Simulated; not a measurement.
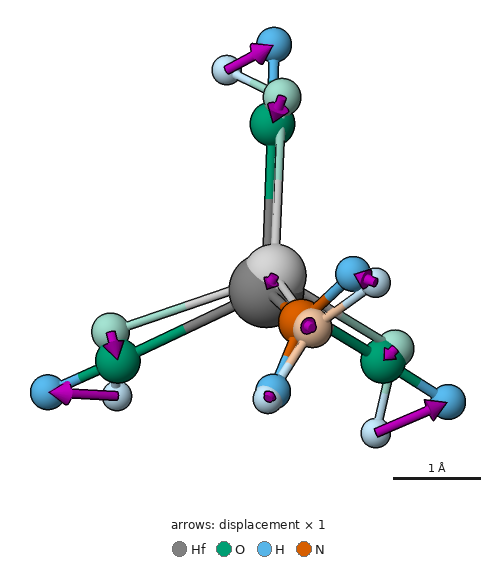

A relaxation of HfNH5O3. The starting structure is drawn faded, the final one solid; purple arrows show the displacements, at their true length. The two geometries are superimposed by the best rigid fit.

Style: ball-and-stick. Shown from a free direction.

The run prepares the start of a later molecular dynamics calculation, from a guessed geometry.

The calculation used an electronic-structure code, RKS CAM-B3LYP-D4/def2-SVP.

Input file:
```yaml
crystal:
  periodic: [false, false, false]
  atoms:
    - { symbol: Hf, position_ang: [0.0, 0.0, 0.0] }
    - { symbol: O, position_ang: [0.0, 0.0, 2.07] }
    - { symbol: H, position_ang: [-0.9095, -0.2814, 2.4071] }
    - { symbol: O, position_ang: [1.952, 0.0, -0.6893] }
    - { symbol: H, position_ang: [2.2684, -0.9521, -0.806] }
    - { symbol: "N", position_ang: [-1.0409, 1.8034, -0.7359] }
    - { symbol: H, position_ang: [-2.061, 1.7482, -1.0186] }
    - { symbol: H, position_ang: [-0.5204, 2.7241, -0.8065] }
    - { symbol: O, position_ang: [-0.975, -1.6891, -0.6893] }
    - { symbol: H, position_ang: [-1.4296, -2.1548, 0.0831] }
basis:
  gaussian: { orbitals: def2-SVP }
hamiltonian:
  xc: cam_b3lyp
  dispersion: d4
relax:
  f_tol: 0.02
  max_steps: 40
```

Run as
```bash
dft run input.yaml --threads 4 --pin off --max-ram 5120MiB --backend cpu --events-out ev --progress --plain --runs-dir out
```

### Atoms of which element are displaced furthest, and by how much?

Hydrogen: up to 0.92 Å, against 0.36 Å for oxygen.

### Describe the change and its energy.

After 9 accepted moves (10 points after the start) the energy has fallen by 35.1 kcal/mol. The largest force component goes from 2.7 to 0.0096 eV/Å. The line search rejected the trial step at point 9 of the run, counted from 0. The forces were under the threshold at step 8 (counted from 0), but the run went on from there. The largest move after the best rigid fit is that of H3, 0.92 Å. Largest moves by element: H 0.92 Å, O 0.36 Å, N 0.24 Å, Hf 0.21 Å. Some distances before and after: Hf1–N6 2.208 → 2.048 Å, Hf1–O2 2.070 → 1.940 Å, O2–H3 1.010 → 0.955 Å, N6–H7 1.060 → 1.018 Å. Among the angles between lasting bonds that change: Hf1–O4–H5 109.5° → 169.7°, Hf1–O9–H10 109.5° → 169.0°, Hf1–O2–H3 109.5° → 165.9°.

The CAM-B3LYP-D4/def2-SVP relaxation behind this (10 atoms in its input) took 16 s on 4 threads of Intel Xeon Platinum 8488C (Sapphire Rapids), with a peak memory of 0.32 GiB. The host was shared, so the time is rough. The program was a development build.
